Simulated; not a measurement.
## Single-point calculation, with input and output: CdTe

CdTe (F-43m, 2 atoms in the cell), computed with DFT, PBE, plane waves, PAW, no spin polarisation.

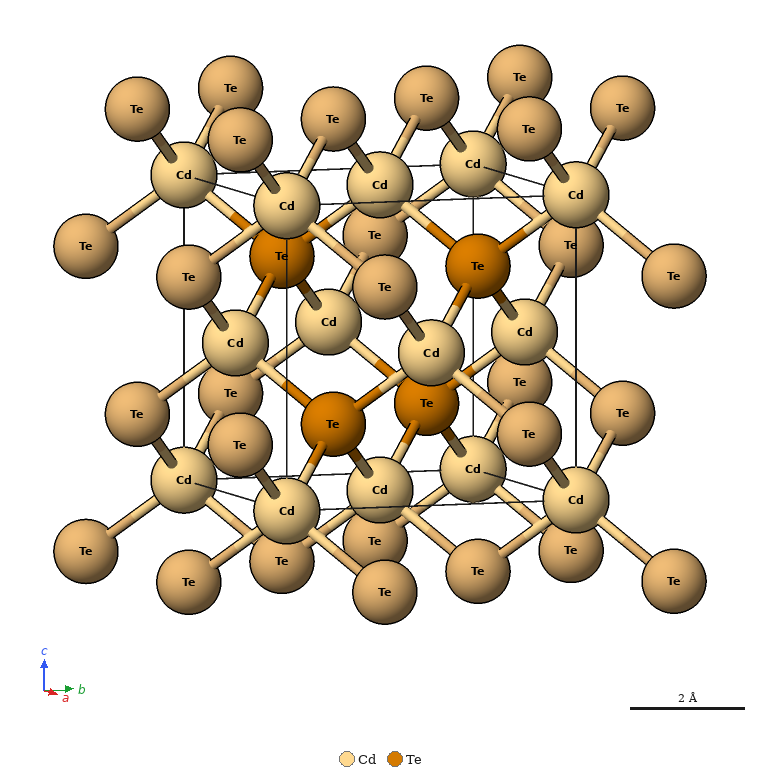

Fig. 1: The structure as given in the input (ball-and-stick view of the cell 4 times as large as that of the calculation, set on its symmetry axes, seen slightly off an axis; neighbours outside the cell are drawn fainter).

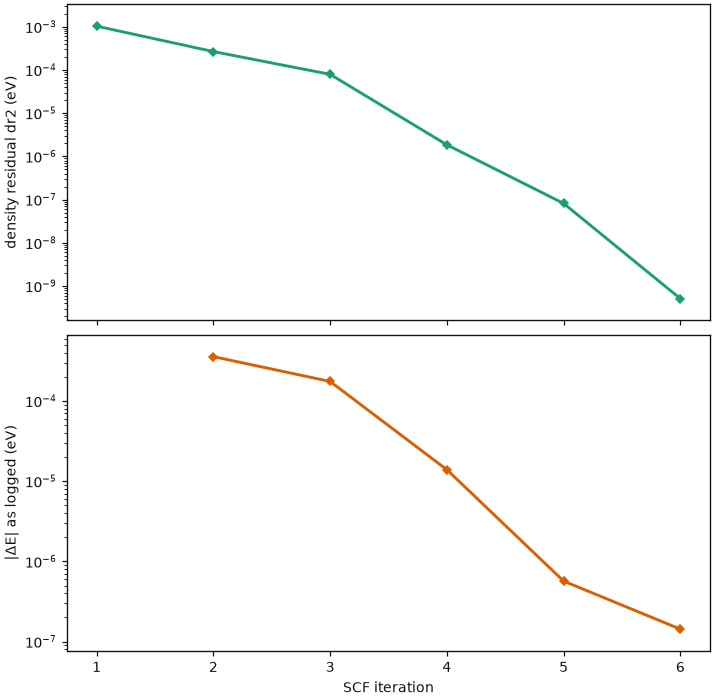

Fig. 2: Convergence of the self-consistent field: density residual dr2 and size of the energy change against the SCF iteration. The residual falls at every step.

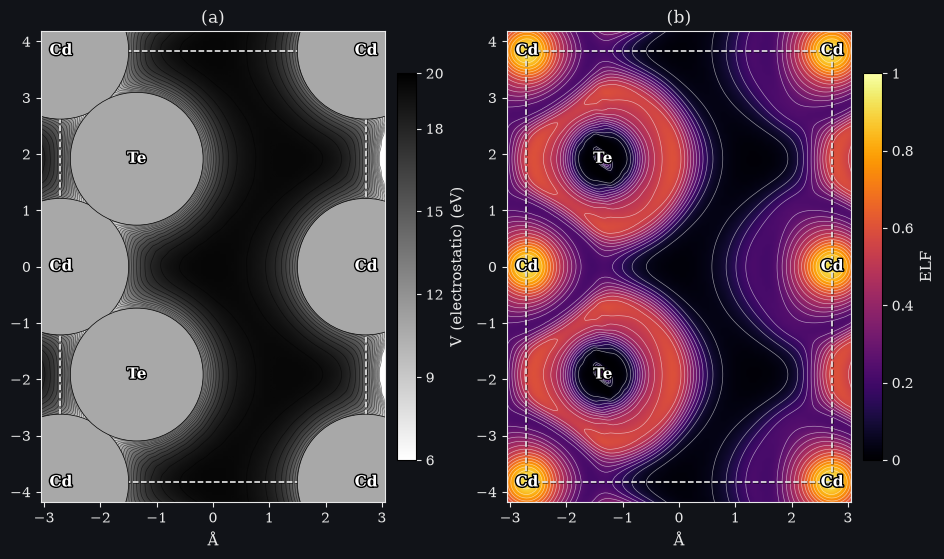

Fig. 3: (a) electrostatic potential (local pseudopotential plus Hartree) felt by an electron; (b) electron localisation function on the (011) plane of the conventional cell. Grey discs, where drawn, cover atomic cores. The section cuts through Cd and Te sites. Cd–Te (2.35 Å): the ELF is about 0.40 at the midpoint. The strong features right at Cd lie inside the PAW spheres (semicore, d or f shells) and say nothing about bonding. Outside the cores the potential energy rises away from the atoms and is highest about 2.3 Å from the nearest atoms; outside the discs it spans about 13 eV, and its zero is arbitrary. In a PAW calculation such maps are meaningful between the atoms, not at the nuclei.

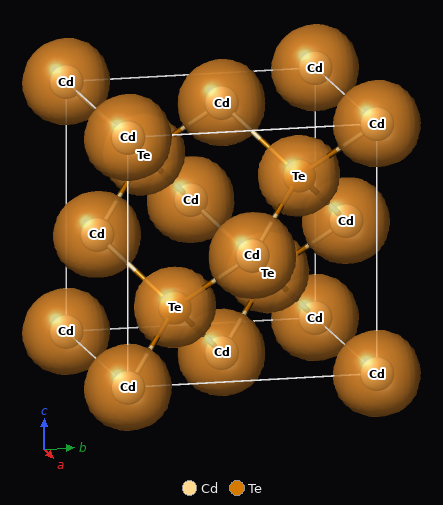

Fig. 4: Isosurface of the valence pseudo-density at 1 e/Å³ (orange), seen slightly off an axis. Sticks mark near contacts. The outline is the cell set on symmetry axes. At this value the density breaks into separate islands; it holds about 75 % of the electrons treated as valence (semicore included). It is pinched off along the Cd–Te (2.35 Å) contacts. On the grid the lowest density along these lines, outside the cores, is 0.72 e/Å³ (Cd–Te, 2.35 Å).

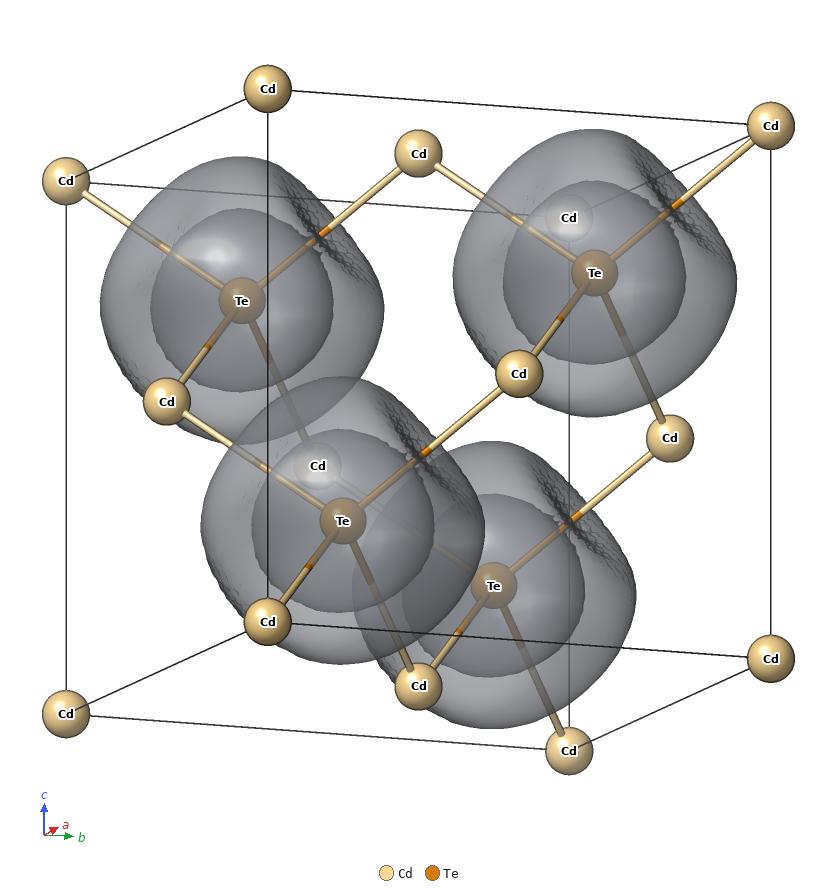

Fig. 5: Isosurface of the electron localisation function at 0.5 (grey), seen at an oblique angle. Core shells and regions of very low density are left out. Sticks mark near contacts. The outline is the cell set on symmetry axes. Profiles from the grid: Cd–Te (2.35 Å): the ELF is about 0.40 at the midpoint.

These pictures come from the run below.

Input file:
```yaml
crystal:
  lattice:
    - [0.0, 2.7102663863, 2.7102663863]
    - [2.7102663863, 0.0, 2.7102663863]
    - [2.7102663863, 2.7102663863, 0.0]
  atoms:
    - { symbol: Cd, position: [0.0, 0.0, 0.0] }
    - { symbol: Te, position: [0.25, 0.25, 0.25] }
kpoints:
  mp_grid: { grid: [11, 11, 11] }
scf:
  occupations: { method: fermi_dirac, width: 0.08 }
hamiltonian:
  xc: pbe
  pseudopotentials: { kind: paw }
output:
  forces: true
  stress: true
  eigenvalues: true
  write_density: true
  write_potential: true
  elf: true
  volumetric_format: npy
basis:
  ecutwfc: 600
  xc_grid: 1
```

Command:
```bash
dft run input.yaml --threads 1 --pin off --max-ram 2048MiB --backend cpu --events-out ev --progress --plain --runs-dir out
```

Log:
```
Engine: dft, x86_64-unknown-linux-gnu
Pseudopotentials: kind: paw
Pseudopotential: Cd, paw, valence charge 20, recommended cutoff 420 eV (normal), Cd.paw
Pseudopotential: Te, paw, valence charge 16, recommended cutoff 420 eV (normal), Te.paw
Functional definition: PBE
  parameter kappa = 0.804
  parameter beta = 0.06672455060314922
  exchange = pbe_x(kappa = kappa, mu = beta*pi^2/3)
  correlation = pbe_c(beta = beta)
Crystal: 2 atoms, lattice volume = 39.817 Å³
Basis set: ecut = 600 eV, 1363 PW (Γ)
Bands: 22, of which v1, the nominal top of the filled ones, is band 18 counted from 1 (17 counted from 0)
Symmetry: 24 space group operations
Space group: F-43m (ITA 216), of the structure as read, at distance tolerance 3.4e-5 Å
k-points: 56 of 1331 (time reversal used)
Non-local potential: Cd, projectors of the file, l = 0: 3, l = 1: 2, l = 2: 2, l = 3: 1
Non-local potential: Te, projectors of the file, l = 0: 2, l = 1: 2, l = 2: 2, l = 3: 2
PAW form: soft (Blöchl's): semilocal exchange-correlation on the pseudo side does not see the compensation charge
PAW one-centre angular grid: Cd, 590 points (default); XC on 64 Gauss nodes
PAW one-centre angular grid: Te, 590 points (default); XC on 64 Gauss nodes
Initial density: superposition of atomic densities (neutral atoms: chi_scale 0, normalization atom), corrected by the library's trained network
Initial wavefunctions: pseudopotential atomic-orbital guess
Functional: x = pbe(κ = 0.804, μ = 0.2195149727645171), c = pbe(β = 0.06672455060314922)
SCF iter   1: F=—  HF=-15230.297342 eV  |F-HF|=—  |Δ(HF+E_count)|=         —  Δρ=1.44e-3  dr2=1.03e-3  ethr=1.77e-3  ⟨swp⟩=6.0  Hψ=5960  notcnv=0
preconditioner: auto → none  [insulator: Δε(μ)=0.896 eV  Ē_g=14.523 eV  σ=0.080 eV  W_gap=0.99  n_scr=14 (ndim 8)  ℏωp=25.0 eV  f_vac=0.028  D(μ)=0.00/eV (n_scr^D=0)  ε∞_Penn≈4.0]
SCF iter   2: F=—  HF=-15230.296984 eV  |F-HF|=—  |Δ(HF+E_count)|=   3.57e-4  Δρ=9.42e-4  dr2=2.66e-4  ethr=2.87e-6  ⟨swp⟩=2.9  Hψ=2613  notcnv=0
SCF iter   3: F=—  HF=-15230.297160 eV  |F-HF|=—  |Δ(HF+E_count)|=   1.75e-4  Δρ=4.72e-4  dr2=7.90e-5  ethr=7.38e-7  ⟨swp⟩=2.0  Hψ=2190  notcnv=0
SCF iter   4: F=—  HF=-15230.297174 eV  |F-HF|=—  |Δ(HF+E_count)|=   1.39e-5  Δρ=9.66e-5  dr2=1.85e-6  ethr=2.19e-7  ⟨swp⟩=2.0  Hψ=1685  notcnv=0
iter 5 did not close the SCF: its close was put off for the readings that it lacked (scf_convergence_deferred on its scf_iter line)
SCF iter   5: F=-15230.297174 eV  HF=-15230.297174 eV  |F-HF|=1.32e-7  |Δ(HF+E_count)|=   5.68e-7  Δρ=1.84e-5  dr2=8.13e-8  ethr=5.14e-9  ⟨swp⟩=2.0  Hψ=2203  notcnv=0
SCF iter   6: F=-15230.297174 eV  HF=-15230.297174 eV  |F-HF|=1.45e-9  |Δ(HF+E_count)|=   1.43e-7  Δρ=1.67e-6  dr2=5.09e-10  ethr=2.26e-10  ⟨swp⟩=7.5  Hψ=8184  notcnv=0
SCF 1 converged in 6 iterations: F = -15230.297174 eV  dr2 = 5.09e-10
  greatest PAW one-centre occupation: 1.000 electrons in one spin orbital (limit 2), on the Cd atom at site 0 (counted from 0), in its partial waves of l = 0
SCF converged after 6 iterations
Free energy (F): -15230.297174 eV
Harris-Foulkes:  -15230.297174 eV  (|F-HF|=1.45e-9)
Internal energy: -15230.297136 eV  (E = F + TS)
E sigma→0 (E₀):  -15230.297155 eV
Entropy (-TS):   -0.000038 eV (-0.019 meV/atom)
Fermi energy:    18.443190 eV
--- Per-component energies (eV) ---
  E_band       = -511.555197
  E_kinetic    = 705.551580
  E_local      = -4170.497249  (includes V_loc(G=0)·N_el)
  E_nonlocal   = -276.759228
  E_hartree    = 2242.410849
  E_xc         = -310.334616
  E_vxc        = -338.478089  (∫ρ·V_xc dr)
  E_paw        = -8744.021695  (= ΣΔE_a)
  E_vpaw       = -916.193406  (= ΣTr[D̂ρ^β])
  E_aug_tail   = 0.000047  (compensation charges beyond the density's cutoff)
  E_ewald      = -4676.646825
  E_smearing   = -0.000038  (= −TS)
  E_closure    = -0.000000  (closes the sum)
  Σ components = -15230.297174   (vs F -15230.297174, Δ=0.00e0)
--- Forces (eV/Å), atoms counted from 1 ---
  atom   1  Cd     0.00000000     0.00000000     0.00000000
  atom   2  Te    -0.00000000     0.00000000     0.00000000
  max |Σ_I F_I| component: 2.54e-17 eV/Å
--- Stress (GPa, compression-positive) ---
       87.780595      -0.000000      -0.000000
       -0.000000      87.780595       0.000000
       -0.000000       0.000000      87.780595
  P = ⅓ Tr σ = 87.7806 GPa (877.806 kbar)
--- Band table (eV; the first three rows and the last of 56) ---
  k-point 0: bands = ["-87.0193", "-48.1147", "-48.1147", "-48.1147", "-20.2883", "-20.2883", "-20.2883", "-20.2359", "-20.2359", "1.9712", "5.9818", "5.9818", "5.9818", "6.8521", "6.8521", "18.0175", "18.0175", "18.0175", "20.2057", "21.6738", "21.6738", "21.6738"]
  k-point 1: bands = ["-87.0193", "-48.1148", "-48.1147", "-48.1147", "-20.2887", "-20.2882", "-20.2882", "-20.2356", "-20.2356", "2.0552", "6.0030", "6.0030", "6.0032", "6.8473", "6.8473", "16.8117", "17.7743", "17.7743", "20.5993", "21.9500", "21.9500", "22.0555"]
  k-point 2: bands = ["-87.0193", "-48.1152", "-48.1148", "-48.1148", "-20.2899", "-20.2880", "-20.2880", "-20.2350", "-20.2350", "2.2847", "6.0571", "6.0571", "6.0970", "6.8388", "6.8388", "14.8002", "17.2436", "17.2436", "20.5409", "22.4613", "22.4613", "23.1677"]
  k-point 55: bands = ["-87.0192", "-48.1161", "-48.1157", "-48.1151", "-20.2932", "-20.2909", "-20.2854", "-20.2344", "-20.2303", "3.3326", "6.2557", "6.4424", "6.7421", "6.7911", "8.6819", "10.2771", "12.1318", "13.0727", "21.6408", "23.2308", "24.0695", "24.3054"]
```

File v_z.tsv:
```
# z_ang	v_es[eV]	v_tot[eV]
# format = dft-planar-average/11
# xc	pbe
# density_cutoff_ev	2400
# datasets	Cd=:simpson_from_first_knot:soft	Te=:simpson_from_first_knot:soft
# lattice	0.000000000	2.710266386	2.710266386
# lattice	2.710266386	0.000000000	2.710266386
# lattice	2.710266386	2.710266386	0.000000000
# sites	2
# site	48	0.000000000	0.000000000	0.000000000
# site	52	1.355133193	1.355133193	1.355133193
0.000000	6.247417e0	-7.313167e0
0.119778	5.758281e0	-8.081461e0
0.239556	5.874576e0	-8.147668e0
0.359334	6.579973e0	-7.523561e0
0.479112	7.767774e0	-6.310367e0
0.598890	9.266032e0	-4.686026e0
0.718668	1.085792e1	-2.874405e0
0.838446	1.231380e1	-1.116915e0
0.958224	1.343460e1	3.689628e-1
1.078002	1.409516e1	1.436022e0
1.197780	1.427113e1	2.047835e0
1.317558	1.405355e1	2.298494e0
1.437336	1.365050e1	2.397130e0
1.557114	1.332863e1	2.609473e0
1.676892	1.328335e1	3.114598e0
1.796670	1.360332e1	3.960241e0
1.916448	1.428020e1	5.106069e0
2.036226	1.519385e1	6.419656e0
2.156004	1.612369e1	7.679222e0
2.275782	1.682180e1	8.622706e0
2.395560	1.714775e1	9.079556e0
2.515338	1.710731e1	9.072734e0
2.635116	1.672541e1	8.639808e0
2.754894	1.604259e1	7.741169e0
2.874672	1.515647e1	6.422829e0
2.994450	1.416498e1	4.839270e0
3.114228	1.313285e1	3.128539e0
3.234006	1.208178e1	1.367385e0
3.353784	1.100156e1	-4.123163e-1
3.473562	9.823201e0	-2.253470e0
3.593340	8.518704e0	-4.154315e0
3.713117	7.240661e0	-5.932370e0
```

Key numbers:

- outcome: converged
- space group (tolerance 0.01 Å): F-43m (216)
- electrons treated: 36
- free energy: −15230.2972 eV
- Fermi energy: 18.443 eV
- pressure: 87.78 GPa
- largest force (length of the vector): under 0.001 eV/Å
- hardware: 1 thread of Intel Xeon (Granite Rapids), 64 GiB of memory available, shared host
- wall time: 5.5 s
- peak memory: 0.45 GiB

Notes:

Settings chosen away from the usual ones: basis.xc_grid = 1, hamiltonian.xc = "pbe". The cell is under a pressure of 88 GPa at this level, so it is not at its equilibrium volume.
